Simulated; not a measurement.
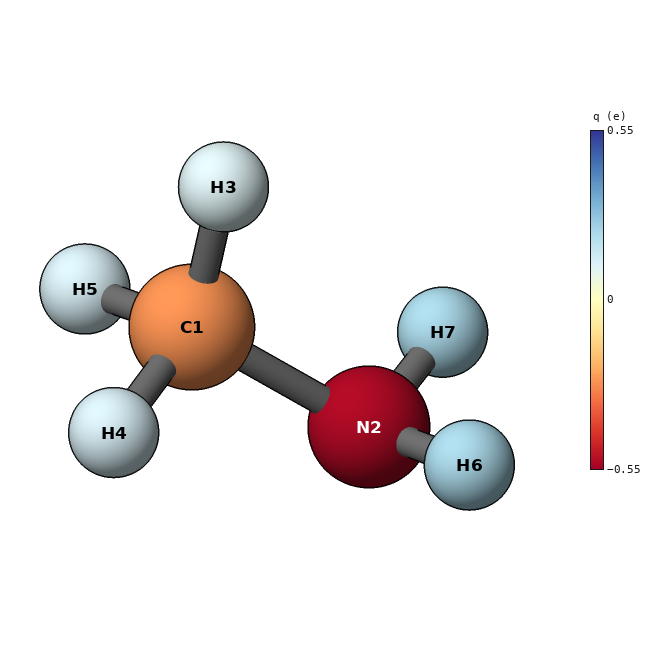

Atoms are coloured by their Mulliken charges. The computed structure is the end point of a PBE0-D4/def2-TZVP optimisation. No frequency run is at hand to confirm it as a minimum. Level of theory: RKS PBE0-D4/def2-TZVP.

**Which atom carries the highest charge (most positive or least negative)?**

H6, H7 (0.22 e).

**And the lowest?**

N2 (−0.52 e).

Give the Mulliken charges atom by atom.

```
atom  value (e)
  C1      −0.27
  N2      −0.52
  H3       0.10
  H4       0.12
  H5       0.12
  H6       0.22
  H7       0.22
```

Mulliken values depend strongly on the basis set and can even reverse the polarity of a bond.

The PBE0-D4/def2-TZVP relaxation behind this (7 atoms in its input) needed 2.9 s on 4 threads of Arm Neoverse V2. The host was shared with other jobs. The program was a development build.
